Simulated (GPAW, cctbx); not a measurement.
## Bonding in Ti2Mn as X-rays see it

Aim: compute the bonding part of the density of Ti2Mn, find which reflections carry it, and see how it biases an ordinary refinement.

The cell comes from substitution in a known structure type and wasn't matched to any measured phase. All numbers below are calculated.

### 1. Find the equilibrium geometry

The density hangs on the geometry, so cell and atoms are relaxed first, with the symmetry held. The cutoff is set higher than for the density because stress converges slowly with plane waves.

Settings: GPAW 26.7.0, PBE, 570 eV, 5×5×5 k-points, Fermi–Dirac width 0.1 eV, spin-polarised, BFGS to 0.03 eV/Å.

```text
cell
1.0
    -2.895000000    2.895000000    2.403000000
     2.895000000   -2.895000000    2.403000000
     2.895000000    2.895000000   -2.403000000
Mn Ti
2 4
Direct
0.750000000 0.750000000 0.000000000
0.250000000 0.250000000 0.000000000
0.831900000 0.668100000 0.500000000
0.331900000 0.831900000 0.163800000
0.168100000 0.331900000 0.500000000
0.668100000 0.168100000 0.836200000
```

```console
$ OMP_NUM_THREADS=1 mpirun -n 4 gpaw python run.py > gpaw.log
```

```text
BFGS:    0      -45.714885        2.337697
BFGS:    1      -45.891314        2.025477
BFGS:    2      -46.384044        0.752892
BFGS:    3      -46.474028        0.348232
...
BFGS:   12      -46.558418        0.317092
BFGS:   13      -46.575937        0.054459
BFGS:   14      -46.577635        0.011137
cell  4.9287 4.9287 4.9287  106.91 106.91 114.72
volume 91.580 A^3, largest force 0.002 eV/A, largest stress 0.12 GPa
```

The cell moved far, while the k-mesh and basis were chosen for the start, so the final shape may be somewhat biased.

After 14 steps the volume has changed by +13.7 % and the energy by -0.863 eV; the largest stress left is 0.12 GPa. It took 9.1 min on 4 cores of Arm Neoverse V2 (shared host), peak memory 1.4 GiB.

Relaxed structure: I4/mcm (no. 140), a = 5.8694 Å, b = 5.8694 Å, c = 5.3167 Å, α = 90.00°, β = 90.00°, γ = 90.00°.

```
atom  mult.       x       y    z
 Mn1      4       0       0  3/4
 Ti1      8  0.1749  0.3251  1/2
```

### 2. The all-electron density

X-rays see the whole electron density, so the PAW density is rebuilt with its core regions. Subtracting spherical free atoms from the same code cancels the cores and leaves the deformation density Δρ, the part due to bonding.

Settings: PBE, 450 eV, 6×6×6 k-points, Fermi–Dirac width 0.1 eV, spin-polarised; primitive cell of 6 atoms.

```console
$ OMP_NUM_THREADS=1 mpirun -n 4 gpaw python run.py > gpaw.log
```

```text
|iter:   1|       0s |  -48.068499 | +0.33 |       |  +8.0231|
|iter:   2|       3s |  -45.938475 | -1.11 | -0.78 |  +7.7478|
|iter:   3|       6s |  -45.322183 | -1.29 | -0.96 |  +7.0799|
...
|iter:  24|      73s |  -46.341819c| -5.99 | -4.38c|  +0.0005|
|iter:  25|      76s |  -46.341819c| -7.33 | -4.83c|  -0.0000|
|iter:  26|      78s |  -46.341819c| -7.57c| -5.18c|  -0.0000|
```

```text
grid (50, 50, 50)  electrons 138.000  moved by bonding 1.254 e
deformation density beyond 0.5 A of the nuclei: max 0.155, min -0.201 e/A^3
atom        x       y       z   Voronoi charge  moment
Mn1    0.7500  0.7500  0.0000     -0.285       0.00
Mn2    0.2500  0.2500  0.0000     -0.285       0.00
Ti3    0.8251  0.6749  0.5000      0.143      -0.00
Ti4    0.3251  0.8251  0.1502      0.143      -0.00
Ti5    0.1749  0.3251  0.5000      0.143      -0.00
Ti6    0.6749  0.1749  0.8498      0.143      -0.00
mean inner potential of superposed free atoms 24.890 V
total magnetic moment -0.000 muB
```

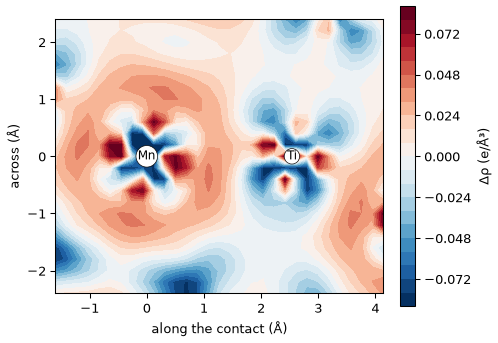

Deformation density in a plane through the shortest contact of the Mn atom at the origin; red gains electrons, blue loses them.

Mn gains most (-0.28 e) and Ti loses most (+0.14 e), as electronegativity suggests. Along the shortest contact from the Mn atom at the map's origin, Mn–Ti at 2.54 Å, Δρ is +0.03 e/Å³ at the midpoint; the highest value on the line, +0.10, lies at the edge of the range, 0.5 Å from Mn, and is an atomic rather than a bond feature: little piles up between the atoms. At the midpoints of other shortest contacts it is +0.04 (Mn–Mn, 2.66 Å) and +0.01 (Ti–Ti, 2.90 Å) e/Å³. Point values carry grid noise of about 0.01 e/Å³. The moments given at the start die out. The run needed 26 iterations, 91 s.

### 3. Structure factors

The Fourier components of Δρ, added to those of the free atoms, give the static X-ray structure factors; the Mott–Bethe relation turns them into the Fourier components V of the potential that fast electrons feel.

```text
static structure factors of the conventional cell: F in electrons, V (Mott-Bethe) in volts
   h  k  l      d  |F| table  |F| free   |F| DFT   change   |V| free  |V| DFT  change %
   1  1  0  4.1503    56.529    56.577    57.740    1.163     3.035    2.534    -16.5
   2  0  0  2.9347     0.508     0.508     1.014    0.505     0.807    0.916     13.5
   0  0  2  2.6583    53.611    53.481    52.811   -0.671     3.982    4.101      3.0
   2  1  1  2.3537    90.425    90.115    89.589   -0.525     5.108    5.180      1.4
   1  1  2  2.2385    98.320    97.855    97.398   -0.456     4.831    4.889      1.2
   2  2  0  2.0751   111.458   110.949   110.015   -0.934     5.346    5.446      1.9
   2  0  2  1.9702   136.845   136.290   135.500   -0.789     6.503    6.580      1.2
   3  1  0  1.8561   117.395   116.938   116.161   -0.777     5.356    5.423      1.3
   2  2  2  1.6358    26.604    26.388    26.201   -0.187     0.874    0.887      1.4
   3  2  1  1.5566    12.641    12.633    12.664    0.031     0.567    0.565     -0.3
   3  1  2  1.5218    15.013    14.837    14.663   -0.174     0.353    0.364      2.9
   2  1  3  1.4688    70.288    70.285    70.347    0.063     3.060    3.056     -0.1
   4  0  0  1.4673    28.061    27.900    27.417   -0.483     0.927    0.953      2.8
   3  3  0  1.3834    35.135    35.298    35.470    0.172     1.749    1.741     -0.5
```

The largest X-ray change is +1.16 e on 110, 2.1 % of |F|. For electrons V goes as (Z − F)/g², so a change of F counts against Z − F, which is small at low angle and wherever the atoms' terms cancel: |V| of 110 moves by -16.5 % (3.04 to 2.53 V) against +2.1 % in |F|. The last three rows still change by up to 0.48 e; the table stops while the angles are still low. The tabulated Hartree–Fock atoms differ from the free DFT atoms by up to 0.56 e, so the choice of reference atom matters too.

### 4. The functional ladder

The same geometry is run with other functionals, to see whether the bonding signal is larger than the spread between approximations. Free atoms are LDA for LDA and PBE otherwise; meta-GGAs and hybrids keep PBE cores. Any other changed setting is in the row's label.

| run | ΔF 110 (e) | ΔF 220 (e) | ΔF 202 (e) | q(Mn) (e) | moved (e) | time |
| --- | --- | --- | --- | --- | --- | --- |
| PBE | +1.163 | -0.934 | -0.789 | -0.285 | 1.254 | 91 s |
| LDA | +1.170 | -0.871 | -0.755 | -0.285 | 1.194 | 61 s |
| r2SCAN | +1.113 | -0.857 | -0.833 | -0.284 | 1.296 | 3.7 min |

At the base's settings ΔF(110) spans +1.113 to +1.170 e, a spread of 5 % of the PBE value; over the three listed reflections the spread is at most 10 %, so sign and size hold across the functionals. The magnetic state differs between the runs (cell moments PBE 0.00, LDA 0.00, r2SCAN 0.83 μB), and that enters the spread. Times are from shared hosts.

### 5. Refining ordinary atoms against data with bonding

Routine crystallography fits spherical atoms. To see the bias, intensities are simulated from tabulated atoms plus the DFT change ΔF, so that bonding alone can misfit (2870 reflections of the full sphere, merged to the counts below, to 0.5 Å, 1.5 % proportional noise plus counting noise, assumed isotropic U as listed, Δρ smeared by the mean U) and refined with cctbx over different ranges.

```
                    range  data      R1  GooF  U Mn1 (true 0.0085)  U Ti1 (true 0.0089)  largest shift (Å)  Δρ max, min (e/Å³)
                 all data   227  0.0046  1.20               0.0085               0.0089             0.0001         0.11, -0.17
 low resolution, d > 0.84    54  0.0044  1.46               0.0084               0.0087             0.0004         0.08, -0.10
     high order, d < 0.75   154  0.0046  1.04               0.0084               0.0088             0.0000         0.08, -0.11
occupancies free, d > 0.7    88  0.0045  1.45               0.0085               0.0088             0.0002         0.09, -0.13
```

With all data GooF is 1.20, diluted by the many high-angle data; the misfit shows at low resolution; the top residual peak, near noise level, lies 1.22 Å from Mn and 1.70 Å from Ti. No U is off by more than 3 s.u. at low resolution. With Mn1 held at 1 and the scale free, the other occupancies refine to Ti1 1.000(0.002), within three s.u. of full.

### 6. Answer

Bonding moves 1.25 e in the primitive cell of Ti2Mn and changes the structure factors of the conventional cell in the table above by at most 1.16 e (110, 2.1 %). The shortest bond, Mn–Ti, has Δρ = +0.03 e/Å³ at its midpoint. At the base's settings ΔF(110) spans +1.113 to +1.170 e, a spread of 5 % of the PBE value; over the three listed reflections the spread is at most 10 %, so sign and size hold across the functionals. With all data GooF is 1.20, diluted by the many high-angle data. Limits: static density, frozen cores, no spin–orbit coupling.

[Outputs are excerpts: Python notices, other lines and further rows are left out; steps that failed or that the build refused (PBEsol, TPSS) are not shown.]

[Logs are printed without paths, hosts, clocks, repeated set-up lines and the standing remarks that a program may print on its own settings, such as how far it seeks lower states.]
